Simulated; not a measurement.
# BSi2N2H9: nudged elastic band (part 2 of 2)

The same run, continued: BSi2N2H9, SMILES NB(N)[SiH2][SiH3]; RKS PBE0/6-31G*. It belongs to a series of runs on one base structure; here: band between the two ends.

Geometry of the input (Å):
```
N  -1.6235  0.8147  -0.6827
B  -0.8384  -0.3595  -0.7622
N  -0.8590  -1.1979  -1.9001
Si 0.3762  -0.8393  0.7965
Si 1.6915  0.9944  1.4175
H  -2.2582  1.1173  -1.4081
H  -1.6182  1.4251  0.1180
H  -1.4259  -1.0260  -2.7185
H  -0.3035  -2.0340  -1.9700
H  1.2887  -1.9816  0.4683
H  -0.3927  -1.2575  2.0120
H  2.5545  1.4448  0.2856
H  0.8171  2.1504  1.7862
H  2.5785  0.7198  2.5864
```

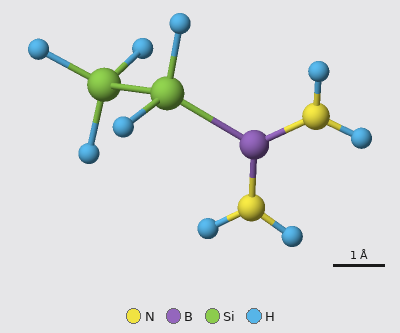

The starting structure (ball-and-stick view, seen at a tilt).

```
Total energy: -19547.84000025 eV, -718.3698700074 hartree
Atom 0 at    -1.909843     0.643062    -0.450854 Å, force     0.006088    -0.001298    -0.001667 eV/Å
Atom 1 at    -0.924149    -0.339426    -0.702340 Å, force    -0.003779    -0.004190     0.001441 eV/Å
Atom 2 at    -0.832663    -1.002289    -1.947751 Å, force     0.002353     0.002239     0.000647 eV/Å
Atom 3 at     0.423304    -0.814262     0.745005 Å, force    -0.001145     0.001710    -0.001507 eV/Å
Atom 4 at     1.844475     0.976760     1.305815 Å, force     0.001732    -0.001579     0.000528 eV/Å
Atom 5 at    -2.600560     0.930685    -1.129374 Å, force    -0.000808     0.001646     0.002134 eV/Å
Atom 6 at    -1.991249     1.129123     0.426488 Å, force    -0.002929     0.001811    -0.001623 eV/Å
Atom 7 at    -1.449679    -0.825205    -2.727943 Å, force     0.000603    -0.001636     0.000834 eV/Å
Atom 8 at    -0.145601    -1.712962    -2.136303 Å, force    -0.002507     0.000024    -0.000415 eV/Å
Atom 9 at     1.289966    -1.960363     0.320029 Å, force     0.001367     0.001373    -0.000153 eV/Å
Atom 10 at    -0.240904    -1.251542     2.014201 Å, force    -0.000854    -0.000450    -0.000688 eV/Å
Atom 11 at     3.275289     0.660153     1.020015 Å, force     0.000815     0.001683     0.000100 eV/Å
Atom 12 at     1.503861     2.211289     0.537175 Å, force    -0.000900    -0.001039     0.000170 eV/Å
Atom 13 at     1.744855     1.325676     2.754639 Å, force    -0.000034    -0.000296     0.000200 eV/Å
Dipole moment:    -0.439841     0.047173    -0.439807 e Å
this run last wrote the band of iteration 13 to [file]
```

The last band as extended XYZ (Å, eV, eV/Å):
```
14
Properties=species:S:1:pos:R:3:forces:R:3 image=0 energy=-19547.90024
N    -1.6235    0.8147   -0.6827   -0.0021   0.0052  -0.0002
B    -0.8384   -0.3595   -0.7622    0.0034  -0.0087  -0.0019
N    -0.8590   -1.1979   -1.9001   -0.0035  -0.0026   0.0025
Si    0.3762   -0.8393    0.7965    0.0010   0.0004  -0.0062
Si    1.6915    0.9944    1.4175   -0.0003   0.0004   0.0059
H    -2.2582    1.1173   -1.4081    0.0043   0.0003   0.0009
H    -1.6182    1.4251    0.1180    0.0006  -0.0035  -0.0062
H    -1.4259   -1.0260   -2.7185   -0.0033   0.0047   0.0018
H    -0.3035   -2.0340   -1.9700    0.0034   0.0022   0.0055
H     1.2887   -1.9816    0.4683   -0.0027   0.0013  -0.0037
H    -0.3927   -1.2575    2.0120    0.0014  -0.0014   0.0025
H     2.5545    1.4448    0.2856   -0.0006   0.0001  -0.0024
H     0.8171    2.1504    1.7862   -0.0026   0.0035   0.0007
H     2.5785    0.7198    2.5864    0.0009  -0.0019   0.0005
14
Properties=species:S:1:pos:R:3:forces:R:3 image=1 energy=-19547.89071
N    -1.7440    0.7532   -0.6286    0.0104  -0.0041   0.0010
B    -0.8666   -0.3493   -0.7525    0.0041  -0.0021  -0.0052
N    -0.8174   -1.1380   -1.9245    0.0024   0.0134   0.0250
Si    0.3704   -0.8115    0.7939    0.0006  -0.0037   0.0034
Si    1.7519    0.9838    1.3910   -0.0044   0.0013   0.0001
H    -2.3975    1.0349   -1.3453   -0.0002   0.0056  -0.0038
H    -1.7878    1.3289    0.1958   -0.0010   0.0065  -0.0040
H    -1.3910   -0.9725   -2.7394    0.0024  -0.0096  -0.0095
H    -0.1962   -1.9232   -2.0241   -0.0062  -0.0080  -0.0104
H     1.2552   -1.9772    0.4715   -0.0015  -0.0002   0.0027
H    -0.3917   -1.1964    2.0248   -0.0024   0.0003   0.0006
H     2.8064    1.2187    0.3602   -0.0092   0.0076  -0.0054
H     0.9598    2.2466    1.5044   -0.0068  -0.0020   0.0116
H     2.4357    0.7728    2.7014    0.0118  -0.0050  -0.0063
14
Properties=species:S:1:pos:R:3:forces:R:3 image=2 energy=-19547.87086
N    -1.8273    0.6973   -0.5691    0.0087  -0.0023  -0.0045
B    -0.8870   -0.3454   -0.7397    0.0021  -0.0026   0.0017
N    -0.7972   -1.0803   -1.9437    0.0024   0.0042   0.0041
Si    0.3758   -0.8010    0.7885   -0.0017   0.0005   0.0014
Si    1.7953    0.9785    1.3599    0.0033   0.0018  -0.0007
H    -2.4926    0.9751   -1.2765    0.0006   0.0039  -0.0018
H    -1.9017    1.2363    0.2776   -0.0010   0.0061  -0.0046
H    -1.3833   -0.9146   -2.7498    0.0031  -0.0047  -0.0014
H    -0.1386   -1.8293   -2.0762   -0.0017  -0.0054  -0.0008
H     1.2429   -1.9793    0.4645   -0.0023  -0.0002   0.0066
H    -0.3740   -1.1673    2.0325   -0.0048   0.0014   0.0008
H     3.0211    0.9906    0.5073   -0.0116   0.0099  -0.0150
H     1.1140    2.2950    1.1696   -0.0093  -0.0018   0.0179
H     2.2397    0.9151    2.7840    0.0122  -0.0107  -0.0035
14
Properties=species:S:1:pos:R:3:forces:R:3 image=3 energy=-19547.84962
N    -1.8777    0.6622   -0.5100    0.0013   0.0018  -0.0022
B    -0.9058   -0.3430   -0.7229    0.0034  -0.0016  -0.0027
N    -0.8056   -1.0355   -1.9512    0.0014  -0.0009  -0.0032
Si    0.3954   -0.8044    0.7708   -0.0021   0.0000  -0.0003
Si    1.8239    0.9773    1.3325    0.0007   0.0020   0.0011
H    -2.5550    0.9446   -1.2041    0.0021  -0.0001  -0.0023
H    -1.9618    1.1718    0.3537    0.0006   0.0015  -0.0032
H    -1.4070   -0.8652   -2.7450    0.0010  -0.0012   0.0024
H    -0.1288   -1.7623   -2.1132    0.0001  -0.0013   0.0040
H     1.2600   -1.9736    0.4095   -0.0021  -0.0008   0.0045
H    -0.3211   -1.1950    2.0268   -0.0036   0.0032   0.0020
H     3.1820    0.8006    0.7377   -0.0053   0.0051  -0.0129
H     1.2919    2.2814    0.8345   -0.0087   0.0017   0.0122
H     1.9965    1.1118    2.8097    0.0112  -0.0095   0.0006
14
Properties=species:S:1:pos:R:3:forces:R:3 image=4 energy=-19547.83997
N    -1.9098    0.6431   -0.4509    0.0061  -0.0013  -0.0017
B    -0.9241   -0.3394   -0.7023   -0.0038  -0.0042   0.0014
N    -0.8327   -1.0023   -1.9478    0.0024   0.0022   0.0006
Si    0.4233   -0.8143    0.7450   -0.0011   0.0017  -0.0015
Si    1.8445    0.9768    1.3058    0.0017  -0.0016   0.0005
H    -2.6006    0.9307   -1.1294   -0.0008   0.0016   0.0021
H    -1.9912    1.1291    0.4265   -0.0029   0.0018  -0.0016
H    -1.4497   -0.8252   -2.7279    0.0006  -0.0016   0.0008
H    -0.1456   -1.7130   -2.1363   -0.0025   0.0000  -0.0004
H     1.2900   -1.9604    0.3200    0.0014   0.0014  -0.0002
H    -0.2409   -1.2515    2.0142   -0.0009  -0.0004  -0.0007
H     3.2753    0.6602    1.0200    0.0008   0.0017   0.0001
H     1.5039    2.2113    0.5372   -0.0009  -0.0010   0.0002
H     1.7449    1.3257    2.7546    0.0000  -0.0003   0.0002
14
Properties=species:S:1:pos:R:3:forces:R:3 image=5 energy=-19547.84896
N    -1.9006    0.6530   -0.4438    0.0051  -0.0014  -0.0003
B    -0.9264   -0.3408   -0.6955   -0.0003  -0.0036   0.0045
N    -0.8467   -1.0099   -1.9385   -0.0027   0.0059  -0.0019
Si    0.4380   -0.8235    0.7330    0.0032   0.0012  -0.0050
Si    1.8338    0.9807    1.3070    0.0025   0.0016   0.0014
H    -2.5918    0.9437   -1.1206   -0.0021   0.0005   0.0039
H    -1.9765    1.1406    0.4330   -0.0022   0.0011   0.0027
H    -1.4630   -0.8289   -2.7184   -0.0021  -0.0008   0.0020
H    -0.1636   -1.7241   -2.1281   -0.0020  -0.0003  -0.0003
H     1.3162   -1.9447    0.2669    0.0021   0.0017  -0.0053
H    -0.1959   -1.2996    2.0036    0.0034  -0.0050  -0.0008
H     3.2703    0.5805    1.3827   -0.0035  -0.0018   0.0145
H     1.7345    2.0902    0.3124    0.0098  -0.0065  -0.0075
H     1.4588    1.5536    2.6349   -0.0113   0.0074  -0.0080
14
Properties=species:S:1:pos:R:3:forces:R:3 image=6 energy=-19547.87094
N    -1.8737    0.6700   -0.4449    0.0030  -0.0013   0.0024
B    -0.9194   -0.3436   -0.6948   -0.0025  -0.0005   0.0018
N    -0.8609   -1.0250   -1.9323   -0.0015   0.0021   0.0025
Si    0.4544   -0.8337    0.7215    0.0040  -0.0008  -0.0026
Si    1.8133    0.9858    1.3145    0.0001   0.0007   0.0003
H    -2.5694    0.9615   -1.1167   -0.0009   0.0011   0.0053
H    -1.9384    1.1626    0.4302    0.0007   0.0001   0.0035
H    -1.4806   -0.8421   -2.7090   -0.0032   0.0009   0.0008
H    -0.1885   -1.7495   -2.1209   -0.0034   0.0005  -0.0034
H     1.3492   -1.9304    0.2292    0.0038   0.0017  -0.0070
H    -0.1623   -1.3416    1.9885    0.0054  -0.0058  -0.0027
H     3.1741    0.5618    1.7592   -0.0056   0.0001   0.0199
H     1.9897    1.9305    0.1718    0.0142  -0.0096  -0.0077
H     1.1995    1.7646    2.4324   -0.0142   0.0107  -0.0132
14
Properties=species:S:1:pos:R:3:forces:R:3 image=7 energy=-19547.89195
N    -1.8226    0.6951   -0.4486    0.0019   0.0008   0.0033
B    -0.9027   -0.3493   -0.7017   -0.0007  -0.0043   0.0047
N    -0.8888   -1.0512   -1.9286   -0.0020  -0.0011  -0.0025
Si    0.4783   -0.8495    0.7040    0.0010  -0.0008  -0.0015
Si    1.7810    0.9933    1.3308    0.0022   0.0012   0.0011
H    -2.5281    0.9919   -1.1077   -0.0024   0.0026   0.0007
H    -1.8551    1.2024    0.4201    0.0048  -0.0014   0.0029
H    -1.5199   -0.8637   -2.6949   -0.0047   0.0030  -0.0010
H    -0.2374   -1.7936   -2.1219   -0.0012   0.0004   0.0009
H     1.4005   -1.9154    0.1950    0.0039   0.0001  -0.0043
H    -0.1332   -1.3938    1.9585    0.0031  -0.0036  -0.0035
H     2.9930    0.6088    2.1133   -0.0069   0.0029   0.0120
H     2.2390    1.7614    0.1353    0.0093  -0.0058  -0.0022
H     0.9831    1.9342    2.1751   -0.0083   0.0062  -0.0106
14
Properties=species:S:1:pos:R:3:forces:R:3 image=8 energy=-19547.90035
N    -1.7396    0.7306   -0.4580    0.0018   0.0024   0.0029
B    -0.8761   -0.3596   -0.7179   -0.0035  -0.0061   0.0014
N    -0.9426   -1.0951   -1.9229   -0.0033   0.0000   0.0023
Si    0.5184   -0.8695    0.6709   -0.0040   0.0004   0.0059
Si    1.7342    1.0083    1.3590    0.0063  -0.0042  -0.0054
H    -2.4629    1.0377   -1.0926   -0.0027   0.0033  -0.0041
H    -1.7074    1.2664    0.3936    0.0047  -0.0026  -0.0031
H    -1.6000   -0.9036   -2.6657   -0.0013   0.0007  -0.0022
H    -0.3321   -1.8699   -2.1212    0.0029  -0.0007  -0.0005
H     1.4831   -1.8894    0.1472    0.0005   0.0027  -0.0015
H    -0.0923   -1.4684    1.9007    0.0018  -0.0014  -0.0020
H     2.7523    0.7029    2.4070    0.0007   0.0007   0.0041
H     2.4419    1.6397    0.2061   -0.0001   0.0029  -0.0008
H     0.8104    2.0406    1.9225   -0.0036   0.0020   0.0030
```

Summary:

| quantity | value |
| --- | --- |
| outcome | converged |
| highest image above the start | 0.060 eV |
| highest image above the end | 0.060 eV |
| hardware | 2 threads of Arm Neoverse V1, 24 GiB of memory available, shared host |
| wall time | 5.3 min (CPU time 10 min) |
| peak memory | 0.23 GiB |

Remarks:

Whether the highest image is a saddle point, and of what order, was not checked.
